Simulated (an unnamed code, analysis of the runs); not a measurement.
# Scatterers in a linear Tl chain, part 4 of 5

Wanted: T(E), conductance and thermopower of the chain with each of a few defects.

unnamed code; DFT PBE, plane waves, PAW; relaxation of a chain's period (the session's first sound run).

So far, conductance of the junction (G₀): step 7 (the open system, 12 atoms) 2.12.

## Step 8: Conductance and thermopower from T(E), 12 atoms

This step: Landauer integrals over the computed T(E), interpolated linearly between its energies (analysis of the runs above).

Conductance and thermopower are moments of T(E) over the thermal window; sliding the window along E stands for a gate that leaves T(E) rigid.

Numbers from this step:

```
conductance at 300 K, interpolated from T(E) : 2.116 G₀
thermopower at 300 K                         : -5.570 μV/K
Lorenz number over L0                        : 0.8679
```

T(E) held rigid; rough near sharp steps of T(E). The conductance at 300 K by shift of the leads' level:

| shift of the leads' level (eV) | conductance at 300 K (G₀) |
| --- | --- |
| -1.2 | 0.0397 |
| -1.0 | 0.343 |
| -0.8 | 0.447 |
| -0.6 | 0.480 |
| -0.4 | 0.493 |
| -0.2 | 0.583 |
| 0.0 | 2.12 |
| 0.2 | 1.21 |
| 0.4 | 0.792 |
| 0.6 | 0.771 |
| 0.8 | 0.847 |
| 1.0 | 1.00 |
| 1.2 | 1.30 |
| 1.4 | 1.86 |
| 1.6 | 2.62 |

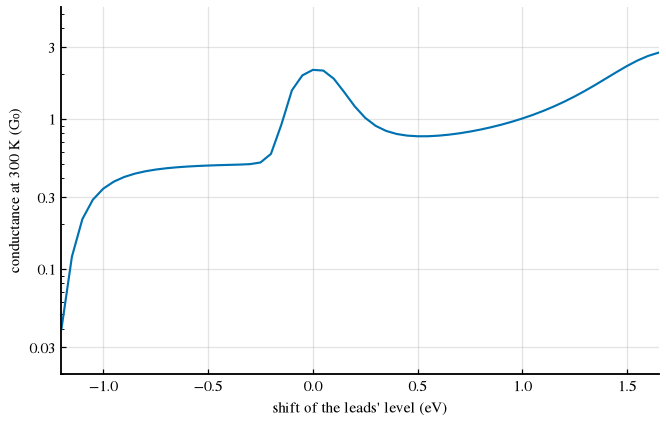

Conductance at 300 K against shift of the leads' level.

T(E) held rigid; rough near sharp steps of T(E). Table of thermopower at 300 K by shift of the leads' level:

| shift of the leads' level (eV) | thermopower at 300 K (μV/K) |
| --- | --- |
| -1.2 | -207 |
| -1.0 | -19.7 |
| -0.8 | -4.59 |
| -0.6 | -1.47 |
| -0.4 | -0.688 |
| -0.2 | -46.3 |
| 0.0 | -5.57 |
| 0.2 | 29.4 |
| 0.4 | 5.32 |
| 0.6 | -1.78 |
| 0.8 | -4.86 |
| 1.0 | -7.73 |
| 1.2 | -11.4 |
| 1.4 | -14.2 |
| 1.6 | -8.67 |

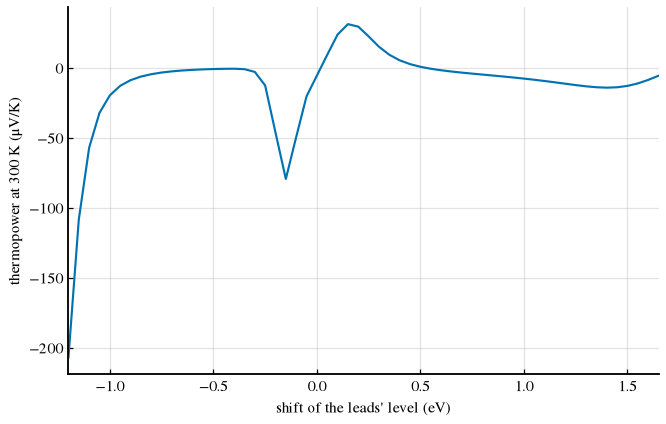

Thermopower at 300 K against shift of the leads' level.

The two levels move by half the bias each and T(E) is held rigid. Current from the zero-bias T(E) against bias:

| bias (V) | current from the zero-bias T(E) (μA) |
| --- | --- |
| 0.000 | 0 |
| 0.100 | 16.1 |
| 0.200 | 30.7 |
| 0.300 | 42.0 |
| 0.400 | 49.9 |
| 0.500 | 56.3 |
| 0.600 | 61.9 |
| 0.700 | 67.2 |
| 0.800 | 72.2 |
| 0.900 | 77.2 |
| 1.000 | 82.0 |
| 1.100 | 86.9 |
| 1.200 | 91.7 |
| 1.300 | 96.6 |
| 1.400 | 101 |
| 1.500 | 106 |
| 1.600 | 111 |
| 1.700 | 116 |
| 1.800 | 122 |
| 1.900 | 127 |
| 2.000 | 132 |

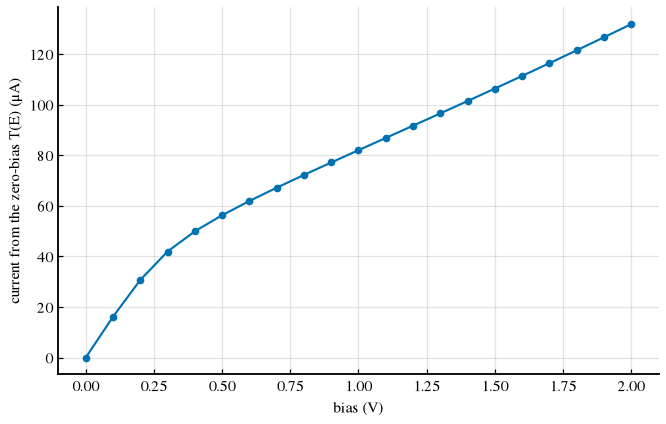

Current from the zero-bias T(E) against bias.

By hand, Mott's formula: S = −(π²k²T/3e) d ln T/dE, and π²k²T/3e = 7.33 μV/K × eV at 300 K. The computed T is 1.92 at -0.075 eV and 2.17 at +0.065 eV, so d ln T/dE ≈ 0.875 per eV and S ≈ -6.42 μV/K, against -5.57 from the integrals.

The thermopower is -5.57 μV/K. The Lorenz ratio is 0.87, where the Wiedemann-Franz law gives 1. Moving the level by up to 0.1 eV either way gives -49 to 24 μV/K.

## Step 9: Relaxing the junction, 13 atoms, spin none

This step: DFT PBE, plane waves, PAW; relaxation of a junction in a chain, ends held (unnamed code).

System of this step: linear Tl chain, F placed at the side, top site. The cell holds 13 atoms: 12 Tl and 1 F. Cell: a = 7.500 Å, b = 7.500 Å, c = 36.323 Å, α = 90.0°, β = 90.0°, γ = 90.0°. Regions: held atoms, 8 atoms (8 Tl); free atoms, 5 atoms (4 Tl and 1 F). Vacuum lies along a and b. The structure's axis is c.

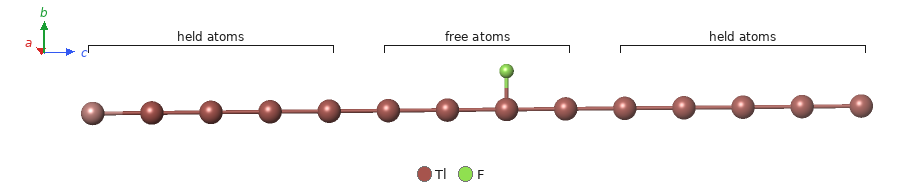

The cell of this step (thallium brown, fluorine green). Some periodic images of atoms are drawn too.

5 atoms at the defect are free to relax, while 8 stay where the perfect chain has them, so that the ends still repeat as a lead.

The input, input.yaml:

```yaml
crystal:
  lattice:
    - [7.5, 0.0, 0.0]
    - [0.0, 7.5, 0.0]
    - [0.0, 0.0, 36.3228171773]
  atoms:
    - { symbol: Tl, position: [0.5, 0.5, 0.0] }
    - { symbol: Tl, position: [0.5, 0.5, 0.083333333] }
    - { symbol: Tl, position: [0.5, 0.5, 0.166666667] }
    - { symbol: Tl, position: [0.5, 0.5, 0.25] }
    - { symbol: Tl, position: [0.5, 0.5, 0.333333333] }
    - { symbol: Tl, position: [0.5, 0.5, 0.416666667] }
    - { symbol: Tl, position: [0.5, 0.5, 0.5] }
    - { symbol: Tl, position: [0.5, 0.5, 0.583333333] }
    - { symbol: Tl, position: [0.5, 0.5, 0.666666667] }
    - { symbol: Tl, position: [0.5, 0.5, 0.75] }
    - { symbol: Tl, position: [0.5, 0.5, 0.833333333] }
    - { symbol: Tl, position: [0.5, 0.5, 0.916666667] }
    - { symbol: F, position: [0.5, 0.761253333, 0.5] }
kpoints:
  mp_grid: { grid: [1, 1, 2] }
scf:
  occupations: { method: fermi_dirac, width: 0.05 }
hamiltonian:
  xc: pbe
relax:
  constraints: [{ sites: [0, 1, 2, 3, 8, 9, 10, 11] }]
  f_tol: 0.03
  max_steps: 40
```

Launch:

```bash
> dft run input.yaml --threads 4 --pin off --max-ram 8192MiB --backend cpu --events-out ev --progress --plain --runs-dir out
```

Numbers of over 12 decimals in the logs are rounded to 6 here.

The program printed:

```text
[...]
Crystal: 13 atoms, lattice volume = 2043.158 Å³
Basis set: ecut = 420 eV, 40017 PW (Γ), exchange–correlation on 108×108×486 points (8 copies of the dense FFT grid, shifted against one another)
Bands: 98, of which v1, the nominal top of the filled ones, is band 82 counted from 1 (81 counted from 0)
Symmetry: 2 space group operations
k-points: 2
[...]
SCF iter   1: F=—  HF=-138126.007098 eV  |F-HF|=—  |Δ(HF+E_count)|=         —  Δρ=2.37e-3  dr2=5.12e0  ethr=1.77e-3  ⟨swp⟩=5.0  Hψ=622  notcnv=0
[...]
SCF iter  10: F=-138125.849496 eV  HF=-138125.849499 eV  |F-HF|=3.12e-6  |Δ(HF+E_count)|=   1.24e-6  Δρ=7.41e-6  dr2=4.38e-6  ethr=1.38e-8  ⟨swp⟩=4.0  Hψ=544  notcnv=0
SCF 1 converged in 10 iterations: F = -138125.849496 eV  dr2 = 4.38e-6
[...]
relax step   1: F+E_penalty+E_count = -138125.84949605 eV  Δ(F+E_penalty+E_count) = +0.000e0 eV  max|allowed force component| = 3.969e0 eV/Å  Δτ_max = 0.0000 Å  (10 SCF iters, dr2 threshold 2.25e-5 eV, accepted)
[...]
SCF iter   7: F=-138126.256431 eV  HF=-138126.256452 eV  |F-HF|=2.16e-5  |Δ(HF+E_count)|=   6.16e-6  Δρ=1.44e-5  dr2=2.83e-5  ethr=6.13e-8  ⟨swp⟩=3.0  Hψ=582  notcnv=0
SCF 2 converged in 7 iterations: F = -138126.256431 eV  dr2 = 2.83e-5
relax step   2: F+E_penalty+E_count = -138126.25643075 eV  Δ(F+E_penalty+E_count) = -4.069e-1 eV  max|allowed force component| = 1.069e0 eV/Å  Δτ_max = 0.0889 Å  (7 SCF iters, dr2 threshold 1.00e-4 eV, accepted)
[...]
SCF iter   6: F=-138126.444279 eV  HF=-138126.444290 eV  |F-HF|=1.12e-5  |Δ(HF+E_count)|=   8.46e-6  Δρ=1.58e-5  dr2=1.93e-5  ethr=4.39e-8  ⟨swp⟩=3.0  Hψ=776  notcnv=0
SCF 3 converged in 6 iterations: F = -138126.444279 eV  dr2 = 1.93e-5
relax step   3: F+E_penalty+E_count = -138126.44427883 eV  Δ(F+E_penalty+E_count) = -1.878e-1 eV  max|allowed force component| = 2.166e-1 eV/Å  Δτ_max = 0.1954 Å  (6 SCF iters, dr2 threshold 7.15e-5 eV, accepted)
[... from here on, the SCF cycles and remarks between the steps are left out ...]
relax step   4: F+E_penalty+E_count = -138126.56329958 eV  Δ(F+E_penalty+E_count) = -1.190e-1 eV  max|allowed force component| = 2.387e-1 eV/Å  Δτ_max = 0.1956 Å  (9 SCF iters, dr2 threshold 2.93e-6 eV, accepted)
relax step   5: F+E_penalty+E_count = -138126.62417896 eV  Δ(F+E_penalty+E_count) = -6.088e-2 eV  max|allowed force component| = 1.460e-1 eV/Å  Δτ_max = 0.1949 Å  (9 SCF iters, dr2 threshold 3.56e-6 eV, accepted)
relax step   6: F+E_penalty+E_count = -138126.67448544 eV  Δ(F+E_penalty+E_count) = -5.031e-2 eV  max|allowed force component| = 1.519e-1 eV/Å  Δτ_max = 0.2000 Å  (9 SCF iters, dr2 threshold 7.98e-6 eV, accepted)
relax step   7: F+E_penalty+E_count = -138126.72618143 eV  Δ(F+E_penalty+E_count) = -5.170e-2 eV  max|allowed force component| = 2.050e-1 eV/Å  Δτ_max = 0.1936 Å  (9 SCF iters, dr2 threshold 8.64e-6 eV, accepted)
relax step   8: F+E_penalty+E_count = -138126.73724215 eV  Δ(F+E_penalty+E_count) = -1.106e-2 eV  max|allowed force component| = 4.439e-1 eV/Å  Δτ_max = 0.1949 Å  (7 SCF iters, dr2 threshold 4.20e-5 eV, accepted)
relax step   9: F+E_penalty+E_count = -138126.79056454 eV  Δ(F+E_penalty+E_count) = -5.332e-2 eV  max|allowed force component| = 7.909e-2 eV/Å  Δτ_max = 0.2000 Å  (7 SCF iters, dr2 threshold 1.00e-4 eV, accepted)
relax step  10: F+E_penalty+E_count = -138126.80843259 eV  Δ(F+E_penalty+E_count) = -1.787e-2 eV  max|allowed force component| = 3.372e-2 eV/Å  Δτ_max = 0.2000 Å  (11 SCF iters, accepted)
relax step  11: F+E_penalty+E_count = -138126.81594464 eV  Δ(F+E_penalty+E_count) = -7.512e-3 eV  max|allowed force component| = 4.055e-2 eV/Å  Δτ_max = 0.2000 Å  (10 SCF iters, accepted)
relax step  12: F+E_penalty+E_count = -138126.81861379 eV  Δ(F+E_penalty+E_count) = -2.669e-3 eV  max|allowed force component| = 3.467e-2 eV/Å  Δτ_max = 0.1387 Å  (11 SCF iters, accepted)
relax step  13: F+E_penalty+E_count = -138126.81920516 eV  Δ(F+E_penalty+E_count) = -5.914e-4 eV  max|allowed force component| = 1.019e-2 eV/Å  Δτ_max = 0.0410 Å  (9 SCF iters, accepted)
relax step  14: F+E_penalty+E_count = -138126.81996965 eV  Δ(F+E_penalty+E_count) = -7.645e-4 eV  max|allowed force component| = 3.283e-2 eV/Å  Δτ_max = 0.0654 Å  (10 SCF iters, accepted)
relax step  15: F+E_penalty+E_count = -138126.82225711 eV  Δ(F+E_penalty+E_count) = -2.287e-3 eV  max|allowed force component| = 5.538e-2 eV/Å  Δτ_max = 0.1955 Å  (11 SCF iters, accepted)
relax step  16: F+E_penalty+E_count = -138126.82553982 eV  Δ(F+E_penalty+E_count) = -3.283e-3 eV  max|allowed force component| = 8.740e-2 eV/Å  Δτ_max = 0.1904 Å  (8 SCF iters, dr2 threshold 3.07e-6 eV, accepted)
relax step  17: F+E_penalty+E_count = -138126.83280835 eV  Δ(F+E_penalty+E_count) = -7.269e-3 eV  max|allowed force component| = 2.392e-2 eV/Å  Δτ_max = 0.1906 Å  (7 SCF iters, dr2 threshold 7.64e-6 eV, accepted)
relax step  18: F+E_penalty+E_count = -138126.83281027 eV  Δ(F+E_penalty+E_count) = -1.916e-6 eV  max|allowed force component| = 2.414e-2 eV/Å  Δτ_max = 0.0000 Å  (4 SCF iters, accepted)
relax step  19: F+E_penalty+E_count = -138126.84138026 eV  Δ(F+E_penalty+E_count) = -8.570e-3 eV  max|allowed force component| = 3.014e-2 eV/Å  Δτ_max = 0.1949 Å  (10 SCF iters, accepted)
relax step  20: F+E_penalty+E_count = -138126.85291685 eV  Δ(F+E_penalty+E_count) = -1.154e-2 eV  max|allowed force component| = 3.899e-2 eV/Å  Δτ_max = 0.1956 Å  (8 SCF iters, dr2 threshold 9.08e-7 eV, accepted)
relax step  21: F+E_penalty+E_count = -138126.86616159 eV  Δ(F+E_penalty+E_count) = -1.324e-2 eV  max|allowed force component| = 5.952e-2 eV/Å  Δτ_max = 0.1940 Å  (8 SCF iters, dr2 threshold 1.52e-6 eV, accepted)
relax step  22: F+E_penalty+E_count = -138126.88132340 eV  Δ(F+E_penalty+E_count) = -1.516e-2 eV  max|allowed force component| = 7.591e-2 eV/Å  Δτ_max = 0.1942 Å  (7 SCF iters, dr2 threshold 3.54e-6 eV, accepted)
relax step  23: F+E_penalty+E_count = -138126.89784472 eV  Δ(F+E_penalty+E_count) = -1.652e-2 eV  max|allowed force component| = 9.291e-2 eV/Å  Δτ_max = 0.1991 Å  (7 SCF iters, dr2 threshold 5.76e-6 eV, accepted)
relax step  24: F+E_penalty+E_count = -138126.91492648 eV  Δ(F+E_penalty+E_count) = -1.708e-2 eV  max|allowed force component| = 6.895e-2 eV/Å  Δτ_max = 0.1933 Å  (7 SCF iters, dr2 threshold 8.63e-6 eV, accepted)
relax step  25: F+E_penalty+E_count = -138126.93061970 eV  Δ(F+E_penalty+E_count) = -1.569e-2 eV  max|allowed force component| = 4.143e-2 eV/Å  Δτ_max = 0.1964 Å  (8 SCF iters, dr2 threshold 2.62e-6 eV, accepted)
relax step  26: F+E_penalty+E_count = -138126.94276165 eV  Δ(F+E_penalty+E_count) = -1.214e-2 eV  max|allowed force component| = 5.125e-2 eV/Å  Δτ_max = 0.1935 Å  (11 SCF iters, accepted)
relax step  27: F+E_penalty+E_count = -138126.94834733 eV  Δ(F+E_penalty+E_count) = -5.586e-3 eV  max|allowed force component| = 1.297e-1 eV/Å  Δτ_max = 0.1916 Å  (10 SCF iters, dr2 threshold 9.49e-7 eV, accepted)
relax step  28: F+E_penalty+E_count = -138126.94142205 eV  Δ(F+E_penalty+E_count) = +6.925e-3 eV  max|allowed force component| = 2.348e-1 eV/Å  Δτ_max = 0.1935 Å  (7 SCF iters, dr2 threshold 1.68e-5 eV, rejected (line search))
relax step  29: F+E_penalty+E_count = -138126.95292821 eV  Δ(F+E_penalty+E_count) = -4.581e-3 eV  max|allowed force component| = 1.432e-2 eV/Å  Δτ_max = 0.0704 Å  (11 SCF iters, accepted)
SCF iter   1: F=—  HF=-138126.956661 eV  |F-HF|=—  |Δ(HF+E_count)|=         —  Δρ=6.43e-4  dr2=4.60e-2  ethr=3.51e-4  ⟨swp⟩=3.5  Hψ=458  notcnv=0
[...]
SCF iter  10: F=-138126.953266 eV  HF=-138126.953266 eV  |F-HF|=3.06e-8  |Δ(HF+E_count)|=   7.33e-9  Δρ=7.26e-7  dr2=4.15e-8  ethr=6.13e-11  ⟨swp⟩=4.0  Hψ=569  notcnv=0
SCF 30 converged in 10 iterations: F = -138126.953266 eV  dr2 = 4.15e-8
relax step  30: F+E_penalty+E_count = -138126.95326612 eV  Δ(F+E_penalty+E_count) = -3.379e-4 eV  max|allowed force component| = 5.028e-3 eV/Å  Δτ_max = 0.0543 Å  (10 SCF iters, accepted)
[...]
SCF converged after 10 iterations
Free energy (F): -138126.953266 eV
[...]
Internal energy: -138126.706555 eV  (E = F + TS)
E sigma→0 (E₀):  -138126.829911 eV
Entropy (-TS):   -0.246711 eV (-18.978 meV/atom)
Fermi energy:    -0.616441 eV
[...]
--- Forces (eV/Å), atoms counted from 1 ---
  atom   1  Tl     0.00000000     0.03342794    -0.00178852
  atom   2  Tl     0.00000000    -0.02389253     0.04544414
  atom   3  Tl     0.00000000    -0.03054379     0.03571865
  atom   4  Tl     0.00000000     0.02841421     0.15315193
  atom   5  Tl     0.00000000    -0.00414920     0.00165732
  atom   6  Tl     0.00000000     0.00341836     0.00322715
  atom   7  Tl     0.00000000    -0.00430838    -0.00404901
  atom   8  Tl     0.00000000     0.00045377    -0.00502842
  atom   9  Tl     0.00000000     0.07440158    -0.20737396
  atom  10  Tl     0.00000000    -0.10273876     0.14186355
  atom  11  Tl     0.00000000     0.04511857    -0.09144770
  atom  12  Tl     0.00000000    -0.02029752    -0.07472383
  atom  13  F      0.00000000     0.00071950     0.00330908
  max |Σ_I F_I| component: 3.96e-5 eV/Å
--- Band table (eV) ---
  k-point 0: bands = [... 78 lower, -0.9503, -0.7288, -0.6728, -0.6226, -0.5757, -0.5253, -0.2390, -0.2011, ... 12 higher]
  k-point 1: bands = [... 78 lower, -0.7224, -0.7193, -0.6888, -0.6489, -0.4729, -0.4585, -0.4252, -0.3275, ... 12 higher]
--- Relaxed structure (30 steps of the walk, 29 accepted, 0 SCFs on fresh bases) ---
  F+E_penalty+E_count = -138126.95326612 eV   max|allowed force component| = 5.028e-3 eV/Å
  atoms:
    - { symbol: Tl, position: [0.5, 0.5, 0.0] }
    - { symbol: Tl, position: [0.5, 0.5, 0.083333333] }
    - { symbol: Tl, position: [0.5, 0.5, 0.166666667] }
    - { symbol: Tl, position: [0.5, 0.5, 0.25] }
    - { symbol: Tl, position: [0.5, 0.359713, 0.329103] }
    - { symbol: Tl, position: [0.5, 0.456535, 0.412626] }
    - { symbol: Tl, position: [0.5, 0.267613, 0.496124] }
    - { symbol: Tl, position: [0.5, 0.275687, 0.586513] }
    - { symbol: Tl, position: [0.5, 0.5, 0.666666667] }
    - { symbol: Tl, position: [0.5, 0.5, 0.750000] }
    - { symbol: Tl, position: [0.5, 0.5, 0.833333333] }
    - { symbol: Tl, position: [0.5, 0.5, 0.916666667] }
    - { symbol: F, position: [0.5, 0.501096, 0.540596] }
```

Run time: 3.3 min. Hardware: 4 threads of Arm Neoverse V2, shared host; peak memory 2.3 GiB.

This run has no spin polarisation although its electron count is odd.

Relaxation path (22 of 30):

| step | energy less that of the first step (eV) | largest force component (eV/Å) |
| --- | --- | --- |
| 1 | 0.0000 | 3.9690 |
| 2 | -0.4069 | 1.0695 |
| 4 | -0.7138 | 0.2387 |
| 5 | -0.7747 | 0.1460 |
| 7 | -0.8767 | 0.2050 |
| 8 | -0.8877 | 0.4439 |
| 9 | -0.9411 | 0.0791 |
| 11 | -0.9664 | 0.0405 |
| 12 | -0.9691 | 0.0347 |
| 13 | -0.9697 | 0.0102 |
| 15 | -0.9728 | 0.0554 |
| 16 | -0.9760 | 0.0874 |
| 18 | -0.9833 | 0.0241 |
| 19 | -0.9919 | 0.0301 |
| 20 | -1.0034 | 0.0390 |
| 22 | -1.0318 | 0.0759 |
| 23 | -1.0483 | 0.0929 |
| 24 | -1.0654 | 0.0690 |
| 26 | -1.0933 | 0.0513 |
| 27 | -1.0989 | 0.1297 |
| 29 | -1.1034 | 0.0143 |
| 30 | -1.1038 | 0.0050 |

Relaxation step 28 was tried and not accepted.

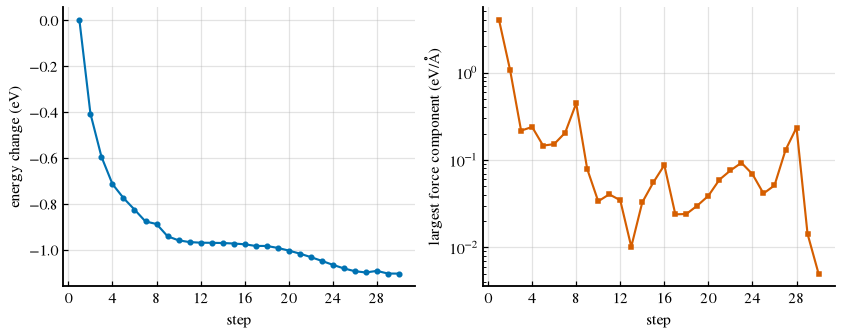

Energy and largest force along the relaxation.

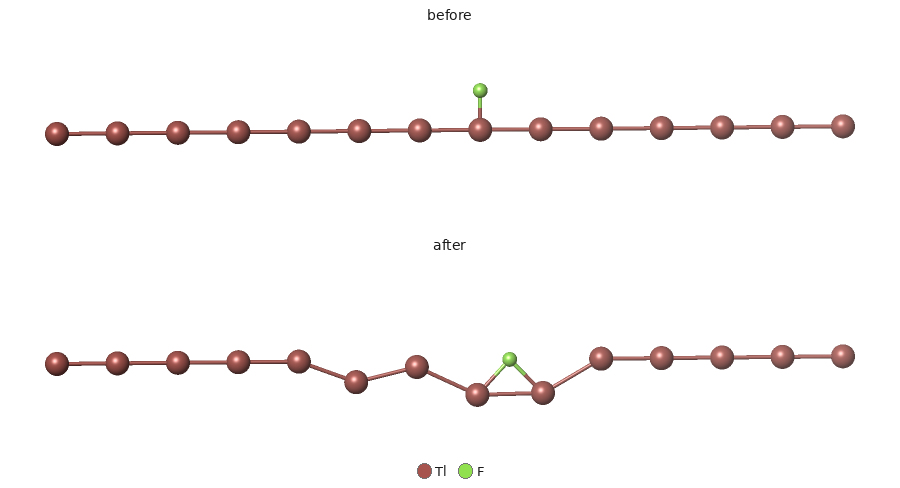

Before and after, at one scale.

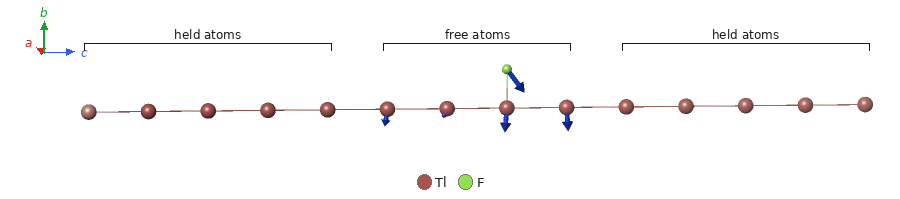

Displacements in the relaxation, scaled; the longest in the cell stands for 2.45 Å. Some periodic images of atoms are drawn too.

The atoms that moved most (Å):

| atom | dx | dy | dz | length |
| --- | --- | --- | --- | --- |
| F13 | 0.000 | -1.951 | 1.475 | 2.446 |
| Tl7 | 0.000 | -1.743 | -0.141 | 1.749 |
| Tl8 | 0.000 | -1.682 | 0.115 | 1.686 |
| Tl5 | 0.000 | -1.052 | -0.154 | 1.063 |
| Tl6 | 0.000 | -0.326 | -0.147 | 0.358 |

Numbers from this step:

```yaml
energy_at_zero_smearing: -138126.8299 eV
```

The largest force component on a free atom ends at 0.005 eV/Å, under the limit of 0.03. F ends nearest to Tl at 2.37 Å and Tl at 2.38 Å. 3 atoms of the wire itself, hydrogen apart, moved by over 0.45 Å, up to 1.75 Å.

[end of part 4 of 5]

[Logs are printed without paths, hosts, clocks, repeated set-up lines and the standing remarks that a program may print on its own settings, such as how far it seeks lower states.]

[Hosts, paths, dates, database ids (printed as entryN), source tags and the programs' standing remarks are cut or masked in the printed files.]
